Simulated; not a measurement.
# C$_{3}$H$_{11}$ClSi$_{2}$: nudged elastic band

- system: C$_{3}$H$_{11}$ClSi$_{2}$, SMILES C[SiH2]CC([SiH3])Cl
- method: RKS PBE0/STO-3G

It belongs to a series of runs on one base structure; here: band between the two ends.

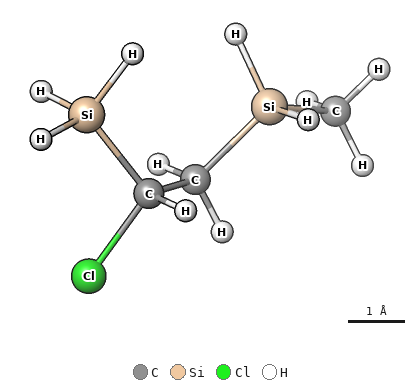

Fig. 1: The structure as given in the input (ball-and-stick view, seen at a tilt). Bond lengths as drawn: C–C 1.54 Å, C–Cl 1.86 Å, C–H 1.09 to 1.10 Å, C–Si 1.87 to 1.89 Å and H–Si 1.44 Å.

**Input**
```yaml
crystal:
  periodic: [false, false, false]
  atoms:
    - { symbol: C, position_ang: [-2.154618, -1.762406, -0.828537] }
    - { symbol: Si, position_ang: [-0.878707, -0.933374, 0.253811] }
    - { symbol: C, position_ang: [-0.129593, 0.536976, -0.658727] }
    - { symbol: C, position_ang: [0.684036, 1.491832, 0.243008] }
    - { symbol: Si, position_ang: [2.289394, 0.794002, 0.964712] }
    - { symbol: Cl, position_ang: [1.127455, 3.014406, -0.733592] }
    - { symbol: H, position_ang: [-1.710372, -2.122496, -1.761127] }
    - { symbol: H, position_ang: [-2.962788, -1.072632, -1.088831] }
    - { symbol: H, position_ang: [-2.600981, -2.621632, -0.319016] }
    - { symbol: H, position_ang: [0.16148, -1.874629, 0.59583] }
    - { symbol: H, position_ang: [-1.490604, -0.463732, 1.475106] }
    - { symbol: H, position_ang: [-0.945415, 1.108894, -1.121353] }
    - { symbol: H, position_ang: [0.505898, 0.179969, -1.479549] }
    - { symbol: H, position_ang: [0.036528, 1.880038, 1.047861] }
    - { symbol: H, position_ang: [3.091194, 0.248057, -0.101958] }
    - { symbol: H, position_ang: [1.95707, -0.249366, 1.905332] }
    - { symbol: H, position_ang: [3.001123, 1.845593, 1.647132] }
basis:
  gaussian: { orbitals: STO-3G }
hamiltonian:
  xc: pbe0
neb:
  order_check: false
  images: 7
  f_tol: 0.05
  max_iterations: 36
  initial_path: idpp
  final_atoms:
    - { symbol: C, position_ang: [-2.06286806, -1.10043687, 0.19133771] }
    - { symbol: Si, position_ang: [-0.41875071, -1.40656193, -0.64083187] }
    - { symbol: C, position_ang: [0.38094487, 0.20755142, -1.19994167] }
    - { symbol: C, position_ang: [0.47021914, 1.29825931, -0.10978428] }
    - { symbol: Si, position_ang: [1.61261303, 0.92685208, 1.35403197] }
    - { symbol: Cl, position_ang: [1.06055582, 2.88186906, -0.89215978] }
    - { symbol: H, position_ang: [-2.74032444, -0.5386997, -0.45873304] }
    - { symbol: H, position_ang: [-1.94589182, -0.53489541, 1.12046293] }
    - { symbol: H, position_ang: [-2.55191688, -2.04676579, 0.44107956] }
    - { symbol: H, position_ang: [-0.60652092, -2.22749033, -1.81411318] }
    - { symbol: H, position_ang: [0.4681, -2.09829214, 0.26502176] }
    - { symbol: H, position_ang: [-0.19851616, 0.60752309, -2.04305082] }
    - { symbol: H, position_ang: [1.3870285, -0.00390471, -1.58572522] }
    - { symbol: H, position_ang: [-0.54353417, 1.54934349, 0.24621687] }
    - { symbol: H, position_ang: [2.90739835, 0.53049246, 0.85886448] }
    - { symbol: H, position_ang: [1.0372852, -0.14803813, 2.12711166] }
    - { symbol: H, position_ang: [1.72527824, 2.10269409, 2.18031492] }
```

Hardware: 1 thread of Arm Neoverse V2, 24 GiB of memory available, shared host.

Launch command:
```bash
dft run input.yaml --threads 1 --pin off --max-ram 2048MiB --backend cpu --events-out ev --progress --plain --runs-dir out
```

**Log**
```
Engine: dft, aarch64-unknown-linux-gnu
Functional definition: PBE0
  parameter a = 0.25
  parameter kappa = 0.804
  parameter beta = 0.06672455060314922
  exchange = (1 - a)*pbe_x(kappa = kappa, mu = beta*pi^2/3) + a*exact_x
  correlation = pbe_c(beta = beta)
731 factors; integrals over basis functions are off by at most 1.2e-5 eV
mean field evaluation 1: about -31196.8823 eV, gradient 2.2e1 eV
mean field evaluation 2: about -31197.4427 eV, gradient 1.9e1 eV
mean field evaluation 4: about -31198.6664 eV, gradient 3.6e-1 eV
mean field evaluation 8: about -31198.6178 eV, gradient 1.0e-2 eV
mean field -31198.61775902 eV, -1146.5280554613 hartree, gradient 7.9e-6 eV, S^2 0.000000; 0 other end points of the search recorded, 0 dependent functions left out
the calculation of the forces begins
reference -31198.61778117 eV, -1146.5280562755 hartree; 37, 37 occupied and 16, 16 virtual orbitals, 731 factors
735 factors; integrals over basis functions are off by at most 3.6e-5 eV
mean field evaluation 16: about -31197.4379 eV, gradient 1.9e1 eV
mean field -31198.61064842 eV, -1146.5277941514 hartree, gradient 1.1e-5 eV, S^2 0.000000; 0 other end points of the search recorded, 0 dependent functions left out
[... from here on the field's lines of each further geometry are left out, up to the last ...]
NEB iter   1: max|band force component| = 2.062e0 eV/Å  barrier→ = 0.3689 eV  barrier← = 0.3618 eV  Δτ_max = 0.2000 Å  (196 SCF iters)
NEB iter   2: max|band force component| = 3.549e-1 eV/Å  barrier→ = 0.0961 eV  barrier← = 0.0890 eV  CI = image 4  Δτ_max = 0.0470 Å  (175 SCF iters)
NEB iter   3: max|band force component| = 1.231e-1 eV/Å  barrier→ = 0.0646 eV  barrier← = 0.0575 eV  CI = image 4  Δτ_max = 0.0423 Å  (176 SCF iters)
NEB iter   4: max|band force component| = 2.432e-2 eV/Å  barrier→ = 0.0606 eV  barrier← = 0.0535 eV  CI = image 4  Δτ_max = 0.0789 Å  (154 SCF iters)
NEB iter   5: max|band force component| = 7.022e-2 eV/Å  barrier→ = 0.0574 eV  barrier← = 0.0503 eV  CI = image 4  Δτ_max = 0.0394 Å  (24 SCF iters)
NEB iter   6: max|band force component| = 6.224e-2 eV/Å  barrier→ = 0.0560 eV  barrier← = 0.0489 eV  CI = image 4  Δτ_max = 0.0394 Å  (164 SCF iters)
NEB iter   7: max|band force component| = 4.797e-2 eV/Å  barrier→ = 0.0551 eV  barrier← = 0.0480 eV  CI = image 4  Δτ_max = 0.0392 Å  (164 SCF iters)
NEB iter   8: max|band force component| = 5.489e-2 eV/Å  barrier→ = 0.0542 eV  barrier← = 0.0471 eV  CI = image 4  Δτ_max = 0.0789 Å  (25 SCF iters)
NEB iter   9: max|band force component| = 3.693e-2 eV/Å  barrier→ = 0.0526 eV  barrier← = 0.0455 eV  CI = image 4  Δτ_max = 0.0787 Å  (169 SCF iters)
NEB iter  10: max|band force component| = 1.221e-1 eV/Å  barrier→ = 0.0516 eV  barrier← = 0.0445 eV  CI = image 4  Δτ_max = 0.1556 Å  (24 SCF iters)
NEB iter  11: max|band force component| = 5.486e-2 eV/Å  barrier→ = 0.0515 eV  barrier← = 0.0444 eV  CI = image 4  Δτ_max = 0.0809 Å  (168 SCF iters)
NEB iter  12: max|band force component| = 5.989e-2 eV/Å  barrier→ = 0.0515 eV  barrier← = 0.0444 eV  CI = image 4  Δτ_max = 0.0405 Å  (164 SCF iters)
the calculation of the forces begins
reference -31198.60574978 eV, -1146.5276141300 hartree; 37, 37 occupied and 16, 16 virtual orbitals, 732 factors
732 factors; integrals over basis functions are off by at most 3.2e-5 eV
mean field evaluation 672: about -31198.5662 eV, gradient 1.3e-1 eV
mean field -31198.56628830 eV, -1146.5261639472 hartree, gradient 1.7e-5 eV, S^2 0.000000; 1 other end points of the search recorded, 0 dependent functions left out
the calculation of the forces begins
reference -31198.56631021 eV, -1146.5261647526 hartree; 37, 37 occupied and 16, 16 virtual orbitals, 732 factors
NEB iter  13: max|band force component| = 4.132e-2 eV/Å  barrier→ = 0.0515 eV  barrier← = 0.0444 eV  CI = image 4  Δτ_max = 0.0000 Å  (300 SCF iters)
```

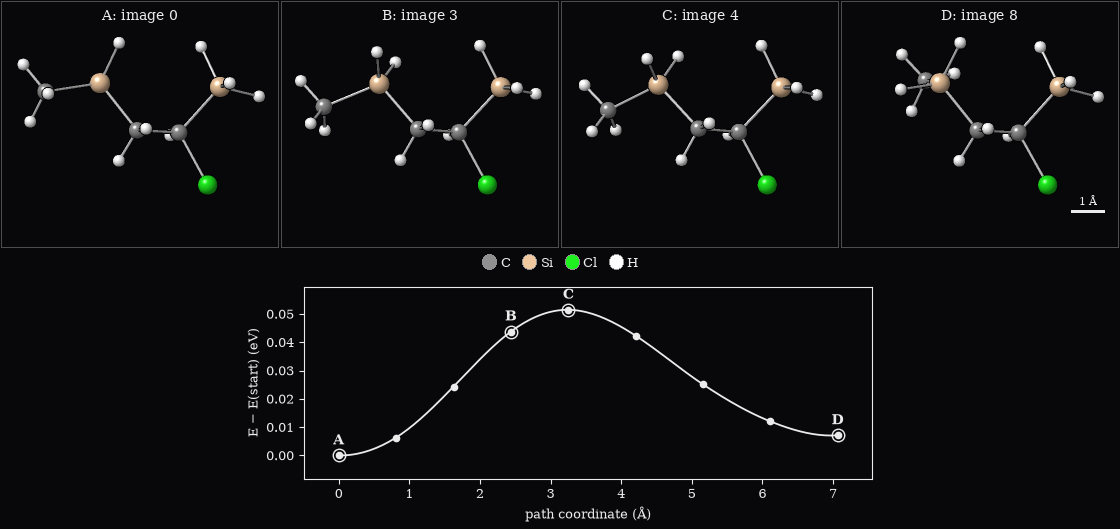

Fig. 2: Images of the last band (counted from 0; ball-and-stick, seen on its broad side) above the energy along the path; the line is a cubic interpolation that uses the forces. The highest image is number 4, 0.051 eV above the start and 0.044 eV above the end (the climbing image); the end lies 0.007 eV above the start. The path is 7.06 Å long. The band converged in 13 iterations.

```
Total energy: -31198.56631021 eV, -1146.5261647526 hartree
Atom 0 at    -2.400041    -1.372915    -0.451602 Å, force     0.000191     0.000053    -0.000183 eV/Å
Atom 1 at    -0.602624    -1.283066     0.047395 Å, force    -0.000163     0.000528     0.000589 eV/Å
Atom 2 at     0.268301     0.107036    -0.894850 Å, force    -0.000851     0.000262    -0.000139 eV/Å
Atom 3 at     0.609653     1.339372    -0.025539 Å, force     0.001106    -0.000835    -0.000510 eV/Å
Atom 4 at     2.074308     1.130604     1.156045 Å, force     0.000917    -0.001162     0.003045 eV/Å
Atom 5 at     1.012610     2.779456    -1.136468 Å, force     0.000391     0.000470    -0.000615 eV/Å
Atom 6 at    -2.505061    -1.573498    -1.521887 Å, force     0.000033     0.000142     0.000069 eV/Å
Atom 7 at    -2.919573    -0.434400    -0.236656 Å, force     0.000043    -0.000002     0.000078 eV/Å
Atom 8 at    -2.917496    -2.171118     0.089029 Å, force     0.000285    -0.000017     0.000339 eV/Å
Atom 9 at     0.053083    -2.536064    -0.246517 Å, force    -0.000071     0.000021     0.000009 eV/Å
Atom 10 at    -0.509006    -1.042754     1.468256 Å, force    -0.000004    -0.000945    -0.000081 eV/Å
Atom 11 at    -0.390433     0.430473    -1.711914 Å, force     0.000245     0.000317    -0.000201 eV/Å
Atom 12 at     1.184624    -0.269572    -1.366831 Å, force     0.000030     0.000239    -0.000068 eV/Å
Atom 13 at    -0.289469     1.677847     0.517170 Å, force    -0.000054    -0.000231     0.000064 eV/Å
Atom 14 at     3.250061     0.806639     0.387103 Å, force    -0.000715     0.000618    -0.001091 eV/Å
Atom 15 at     1.791310     0.055884     2.077024 Å, force    -0.000772    -0.000156    -0.000328 eV/Å
Atom 16 at     2.270854     2.355576     1.890343 Å, force    -0.000610     0.000699    -0.000977 eV/Å
Dipole moment:    -0.127576    -0.465643     0.303057 e Å
this run last wrote the band of iteration 13 to [file]; this run last wrote the band within `neb.f_tol` of iteration 9 to [file]
```

**The last band as extended XYZ (Å, eV, eV/Å)**
```
17
Properties=species:S:1:pos:R:3:forces:R:3 image=0 energy=-31198.61776
C    -2.1546   -1.7624   -0.8285    0.0014   0.0016  -0.0015
Si   -0.8787   -0.9334    0.2538   -0.0012  -0.0001   0.0028
C    -0.1296    0.5370   -0.6587    0.0029   0.0032  -0.0031
C     0.6840    1.4918    0.2430   -0.0012  -0.0032   0.0045
Si    2.2894    0.7940    0.9647   -0.0025  -0.0030  -0.0019
Cl    1.1275    3.0144   -0.7336   -0.0006   0.0001  -0.0023
H    -1.7104   -2.1225   -1.7611   -0.0004  -0.0003   0.0001
H    -2.9628   -1.0726   -1.0888    0.0001  -0.0002   0.0001
H    -2.6010   -2.6216   -0.3190    0.0005   0.0002   0.0007
H     0.1615   -1.8746    0.5958    0.0006  -0.0012  -0.0006
H    -1.4906   -0.4637    1.4751   -0.0005   0.0004   0.0011
H    -0.9454    1.1089   -1.1214    0.0001   0.0003   0.0000
H     0.5059    0.1800   -1.4795   -0.0003  -0.0003  -0.0005
H     0.0365    1.8800    1.0479   -0.0008   0.0016   0.0001
H     3.0912    0.2481   -0.1020    0.0020   0.0012   0.0002
H     1.9571   -0.2494    1.9053    0.0005  -0.0008   0.0005
H     3.0011    1.8456    1.6471   -0.0007   0.0005  -0.0004
17
Properties=species:S:1:pos:R:3:forces:R:3 image=1 energy=-31198.61143
C    -2.2542   -1.6886   -0.7265   -0.0002  -0.0001  -0.0004
Si   -0.7949   -0.9992    0.2125    0.0041  -0.0015   0.0028
C    -0.0356    0.4394   -0.7454   -0.0038   0.0068  -0.0014
C     0.6848    1.4704    0.1513   -0.0004  -0.0011   0.0001
Si    2.2487    0.8650    1.0286    0.0042   0.0006   0.0008
Cl    1.1577    2.9495   -0.8766    0.0000  -0.0035   0.0028
H    -1.9628   -2.0297   -1.7242    0.0054  -0.0029   0.0000
H    -3.0365   -0.9335   -0.8478   -0.0002  -0.0034  -0.0051
H    -2.6928   -2.5402   -0.1979    0.0017  -0.0014  -0.0010
H     0.1994   -2.0282    0.4085   -0.0003   0.0029   0.0046
H    -1.2241   -0.5263    1.5082   -0.0064   0.0029  -0.0010
H    -0.8356    0.9560   -1.2925   -0.0026   0.0031   0.0018
H     0.6637    0.0583   -1.5008   -0.0040   0.0011   0.0002
H    -0.0307    1.8820    0.8836    0.0022   0.0017   0.0023
H     3.1960    0.3960    0.0483   -0.0019  -0.0034  -0.0033
H     1.8890   -0.2187    1.9122   -0.0024   0.0001  -0.0005
H     2.8088    1.9475    1.7985    0.0046  -0.0019  -0.0026
17
Properties=species:S:1:pos:R:3:forces:R:3 image=2 energy=-31198.59342
C    -2.3375   -1.5864   -0.6322    0.0003   0.0010  -0.0007
Si   -0.7264   -1.0832    0.1667    0.0081  -0.0036   0.0057
C     0.0688    0.3251   -0.8119   -0.0050   0.0122  -0.0055
C     0.6749    1.4316    0.0798   -0.0021  -0.0013   0.0052
Si    2.2078    0.9459    1.0775    0.0077  -0.0026   0.0015
Cl    1.1395    2.8905   -0.9799    0.0015  -0.0044   0.0011
H    -2.1894   -1.9047   -1.6682    0.0073  -0.0054  -0.0008
H    -3.0477   -0.7542   -0.6378   -0.0032  -0.0063  -0.0074
H    -2.8018   -2.4163   -0.0910    0.0037  -0.0032  -0.0014
H     0.1786   -2.2080    0.2167    0.0009   0.0048   0.0083
H    -0.9755   -0.6398    1.5187   -0.0108   0.0064  -0.0014
H    -0.6972    0.7796   -1.4544   -0.0048   0.0061   0.0025
H     0.8426   -0.0705   -1.4821   -0.0069   0.0012  -0.0007
H    -0.1066    1.8346    0.7463    0.0030   0.0038   0.0033
H     3.2612    0.5566    0.1737   -0.0011  -0.0048  -0.0044
H     1.8685   -0.1674    1.9318   -0.0037  -0.0013  -0.0024
H     2.6212    2.0658    1.8861    0.0052  -0.0026  -0.0028
17
Properties=species:S:1:pos:R:3:forces:R:3 image=3 energy=-31198.57396
C    -2.3887   -1.4748   -0.5464   -0.0029   0.0047   0.0070
Si   -0.6664   -1.1810    0.1131    0.0198  -0.0103  -0.0072
C     0.1729    0.2092   -0.8577   -0.0112   0.0173  -0.0035
C     0.6487    1.3844    0.0262    0.0015  -0.0045  -0.0026
Si    2.1543    1.0363    1.1191    0.0022   0.0033   0.0032
Cl    1.0817    2.8344   -1.0595    0.0019  -0.0008   0.0004
H    -2.3706   -1.7495   -1.6051    0.0085  -0.0037  -0.0009
H    -3.0055   -0.5767   -0.4462   -0.0055  -0.0051  -0.0055
H    -2.8858   -2.2823   -0.0006    0.0014  -0.0034  -0.0009
H     0.1214   -2.3864   -0.0005   -0.0018  -0.0004   0.0104
H    -0.7403   -0.8166    1.5088   -0.0138   0.0044  -0.0021
H    -0.5434    0.5980   -1.5938   -0.0033   0.0046   0.0002
H     1.0224   -0.1848   -1.4298   -0.0059   0.0000   0.0020
H    -0.1942    1.7587    0.6316    0.0018   0.0026   0.0024
H     3.2784    0.7030    0.2804   -0.0002  -0.0045  -0.0020
H     1.8536   -0.0771    1.9874    0.0012  -0.0005  -0.0015
H     2.4427    2.2047    1.9130    0.0062  -0.0037   0.0006
17
Properties=species:S:1:pos:R:3:forces:R:3 image=4 energy=-31198.56629
C    -2.4000   -1.3729   -0.4516    0.0002   0.0001  -0.0002
Si   -0.6026   -1.2831    0.0474   -0.0002   0.0005   0.0006
C     0.2683    0.1070   -0.8949   -0.0009   0.0003  -0.0001
C     0.6097    1.3394   -0.0255    0.0011  -0.0008  -0.0005
Si    2.0743    1.1306    1.1560    0.0009  -0.0012   0.0030
Cl    1.0126    2.7795   -1.1365    0.0004   0.0005  -0.0006
H    -2.5051   -1.5735   -1.5219    0.0000   0.0001   0.0001
H    -2.9196   -0.4344   -0.2367    0.0000   0.0000   0.0001
H    -2.9175   -2.1711    0.0890    0.0003   0.0000   0.0003
H     0.0531   -2.5361   -0.2465   -0.0001   0.0000   0.0000
H    -0.5090   -1.0428    1.4683    0.0000  -0.0009  -0.0001
H    -0.3904    0.4305   -1.7119    0.0002   0.0003  -0.0002
H     1.1846   -0.2696   -1.3668    0.0000   0.0002  -0.0001
H    -0.2895    1.6778    0.5172   -0.0001  -0.0002   0.0001
H     3.2501    0.8066    0.3871   -0.0007   0.0006  -0.0011
H     1.7913    0.0559    2.0770   -0.0008  -0.0002  -0.0003
H     2.2709    2.3556    1.8903   -0.0006   0.0007  -0.0010
17
Properties=species:S:1:pos:R:3:forces:R:3 image=5 energy=-31198.57545
C    -2.3735   -1.2577   -0.3177    0.0046   0.0211   0.0099
Si   -0.5326   -1.3883   -0.0309    0.0300  -0.0391  -0.0222
C     0.3745   -0.0011   -0.9364   -0.0200   0.0134   0.0106
C     0.5600    1.2842   -0.0956    0.0038  -0.0069  -0.0158
Si    1.9542    1.2269    1.1845   -0.0036  -0.0035   0.0021
Cl    0.9335    2.7111   -1.2333    0.0057   0.0106  -0.0040
H    -2.6154   -1.3604   -1.3797    0.0038   0.0045   0.0038
H    -2.7634   -0.2929    0.0197   -0.0077   0.0028   0.0051
H    -2.9121   -2.0418    0.2228    0.0054   0.0004   0.0050
H    -0.0492   -2.6528   -0.5340   -0.0041  -0.0069   0.0006
H    -0.2476   -1.3203    1.3831   -0.0113  -0.0044  -0.0039
H    -0.2062    0.2498   -1.8343    0.0035   0.0024  -0.0034
H     1.3534   -0.3510   -1.2885   -0.0031  -0.0058   0.0059
H    -0.3969    1.5738    0.3713   -0.0012  -0.0001  -0.0029
H     3.1930    0.9396    0.5051   -0.0009   0.0030   0.0009
H     1.6786    0.1831    2.1425   -0.0014   0.0086   0.0048
H     2.0309    2.4973    1.8616   -0.0036  -0.0004   0.0034
17
Properties=species:S:1:pos:R:3:forces:R:3 image=6 energy=-31198.59264
C    -2.3064   -1.1657   -0.1481    0.0086   0.0264   0.0096
Si   -0.4637   -1.4684   -0.1127    0.0198  -0.0427  -0.0135
C     0.4551   -0.0759   -0.9933   -0.0226   0.0151  -0.0003
C     0.5267    1.2461   -0.1940   -0.0018  -0.0090  -0.0034
Si    1.7986    1.2897    1.2083    0.0033   0.0042  -0.0055
Cl    0.9558    2.6386   -1.3551    0.0067  -0.0013   0.0031
H    -2.6806   -1.1317   -1.1756    0.0028   0.0038   0.0027
H    -2.5672   -0.2179    0.3316   -0.0079   0.0022   0.0060
H    -2.8452   -1.9613    0.3751    0.0097  -0.0020   0.0031
H    -0.1598   -2.7033   -0.7968    0.0011  -0.0023  -0.0038
H    -0.0051   -1.5768    1.2521   -0.0090  -0.0023  -0.0018
H    -0.0638    0.1183   -1.9418    0.0028   0.0017  -0.0047
H     1.4704   -0.4003   -1.2559   -0.0037  -0.0070   0.0047
H    -0.4770    1.5207    0.1732   -0.0016   0.0027  -0.0067
H     3.0957    0.9724    0.6647    0.0013   0.0043   0.0046
H     1.4425    0.3110    2.2075   -0.0079   0.0079   0.0016
H     1.8050    2.6039    1.8009   -0.0015  -0.0018   0.0044
17
Properties=species:S:1:pos:R:3:forces:R:3 image=7 energy=-31198.60573
C    -2.2131   -1.0976    0.0418    0.0042   0.0112   0.0043
Si   -0.4064   -1.5178   -0.1767    0.0090  -0.0166  -0.0008
C     0.5078   -0.1270   -1.0631   -0.0094   0.0047  -0.0017
C     0.5145    1.2250   -0.3144    0.0077   0.0016  -0.0055
Si    1.6235    1.3254    1.2172   -0.0053  -0.0142   0.0103
Cl    1.0833    2.5593   -1.4838    0.0003   0.0025  -0.0027
H    -2.6947   -0.9083   -0.9220    0.0008   0.0021   0.0017
H    -2.3487   -0.2069    0.6621   -0.0021   0.0010   0.0040
H    -2.7489   -1.9205    0.5243    0.0050  -0.0013   0.0006
H    -0.2754   -2.7088   -0.9829    0.0009   0.0001  -0.0029
H     0.2019   -1.7663    1.1089   -0.0031  -0.0030  -0.0002
H     0.0288    0.0209   -2.0405    0.0022   0.0033  -0.0024
H     1.5413   -0.4366   -1.2673   -0.0023  -0.0033   0.0025
H    -0.5196    1.5224   -0.0700   -0.0001   0.0028  -0.0027
H     2.9608    0.9254    0.8561   -0.0012   0.0042  -0.0027
H     1.1096    0.4347    2.2300   -0.0050   0.0036   0.0024
H     1.6165    2.6764    1.7204   -0.0017   0.0014  -0.0044
17
Properties=species:S:1:pos:R:3:forces:R:3 image=8 energy=-31198.61065
C    -2.0742   -1.0130    0.4192    0.0012   0.0031  -0.0006
Si   -0.4242   -1.5157   -0.2980   -0.0006  -0.0044  -0.0056
C     0.3952   -0.0826   -1.2104   -0.0005  -0.0007   0.0064
C     0.4826    1.2329   -0.4055   -0.0004   0.0030  -0.0016
Si    1.6064    1.2085    1.1184    0.0035   0.0006  -0.0026
Cl    1.0947    2.5851   -1.5302    0.0012   0.0033   0.0005
H    -2.7399   -0.6155   -0.3527    0.0037  -0.0019   0.0031
H    -1.9620   -0.2460    1.1911   -0.0009  -0.0028  -0.0030
H    -2.5740   -1.8714    0.8779   -0.0005   0.0017  -0.0005
H    -0.6069   -2.5879   -1.2482    0.0000  -0.0006   0.0047
H     0.4472   -1.9808    0.7555   -0.0038   0.0004  -0.0021
H    -0.1720    0.1118   -2.1307    0.0003   0.0005   0.0020
H     1.4034   -0.3847   -1.5236   -0.0015   0.0002   0.0005
H    -0.5326    1.5665   -0.1306    0.0023  -0.0014   0.0001
H     2.9028    0.6993    0.7457   -0.0009  -0.0011  -0.0005
H     1.0138    0.3484    2.1150    0.0010  -0.0008  -0.0007
H     1.7207    2.5447    1.6471   -0.0040   0.0010  -0.0002
```

**Summary**

- outcome: converged
- highest image above the start: 0.051 eV
- highest image above the end: 0.044 eV
- wall time: 5.3 min
- peak memory: 0.15 GiB

**Remarks**

Whether the highest image is a saddle point, and of what order, was not checked.
